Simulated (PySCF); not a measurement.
**Run report: Au⁺, atomic calculation**

- system: Au⁺, configuration 1s2 2s2 2p6 3s2 3p6 3d10 4s2 4p6 4d10 4f14 5s2 5p6 5d9 6p1, multiplicity 3.
- method: unrestricted revPBE, aug-cc-pwCVTZ-PP with ECP60, scalar-relativistic core potential (PySCF)

The program's output (extracts):
```
damping factor = 0
level_shift factor = 0
DIIS = <class 'pyscf.scf.diis.CDIIS'>
diis_start_cycle = 1
diis_space = 10
diis_damp = 0
SCF conv_tol = 1e-09
SCF conv_tol_grad = None
number electrons alpha = 10  beta = 8
XC functionals = PBE_R,PBE
    Y. Zhang and W. Yang.,  Phys. Rev. Lett. 80, 890 (1998)
    J. P. Perdew, K. Burke, and M. Ernzerhof.,  Phys. Rev. Lett. 77, 3865 (1996)
    J. P. Perdew, K. Burke, and M. Ernzerhof.,  Phys. Rev. Lett. 78, 1396 (1997)
cycle= 1 E= -135.112420403819  delta_E= -0.0133  |g|= 0.0434  |ddm|= 0.391
cycle= 2 E= -135.11258570403  delta_E= -0.000165  |g|= 0.0365  |ddm|= 0.148
cycle= 3 E= -135.112946553814  delta_E= -0.000361  |g|= 0.00573  |ddm|= 0.0257
cycle= 4 E= -135.112954351333  delta_E= -7.8e-06  |g|= 0.000386  |ddm|= 0.00822
cycle= 5 E= -135.112954398288  delta_E= -4.7e-08  |g|= 9.37e-05  |ddm|= 0.00226
cycle= 6 E= -135.112954401476  delta_E= -3.19e-09  |g|= 4e-06  |ddm|= 0.000216
cycle= 7 E= -135.112954401484  delta_E= -7.53e-12  |g|= 1.68e-07  |ddm|= 8.97e-06
converged SCF energy = -135.112954401484  <S^2> = 2.0006914  2S+1 = 3.0004609
```

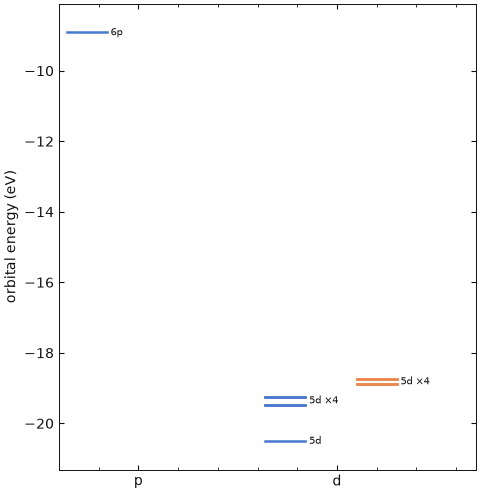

Figure 1. Orbital energies of the mean field, from the top down to −20.5 eV, by angular momentum, α spin at the left of each column and β at the right; ×n counts the orbitals under one label. Empty levels that the record names by l alone aren't drawn. The highest filled orbital is 6p α at −8.92 eV, the lowest empty one d β at −18.1 eV.

Input:
```python
from pyscf import gto, scf, dft, mp, cc
import basis_set_exchange as bse
txt = bse.get_basis("aug-cc-pwCVTZ-PP", elements=["Au"], fmt="nwchem", header=False)
cut = txt.index("\nECP")
mol = gto.M(atom="Au 0 0 0", charge=1, spin=2, symmetry="D2h",
            basis=gto.basis.parse(txt[:cut]),
            ecp={"Au": gto.basis.parse_ecp(txt[cut:])})
mf = dft.UKS(mol, xc="PBE_R,PBE")
mf.irrep_nelec = {'Ag': (3, 2), 'B1g': (1, 1), 'B2g': (1, 1), 'B3g': (1, 1), 'B1u': (2, 1), 'B2u': (1, 1), 'B3u': (1, 1)}
mf.kernel()
```

The script is an equivalent of what the driver set up; the driver started from orbitals of its own, so the log can be shorter than this script's would be, and it computed the properties (radii, ⟨L²⟩, response) afterwards. It held the occupations shell by shell, which the script's counts by irreducible representation don't always enforce.

The run was one of a batch that the task file lists, launched with:
```bash
OMP_NUM_THREADS=1 python <driver script> TASK.json OUT
```

Results in brief:

```tsv
quantity	value
outcome	converged
total energy (valence electrons, under a core potential)	−135.112954 hartree
⟨S²⟩	2.001
⟨L²⟩	8.04
SCF iterations	7
hardware	1 CPU thread, shared host
CPU time	2.3 s (integrals apart)
```

Notes:

The driver held the occupations shell by shell, and empty s levels lie below the filled 6p. This is not the ground configuration of the species. ⟨L²⟩ departs from that of the intended term, so the determinant mixes terms.
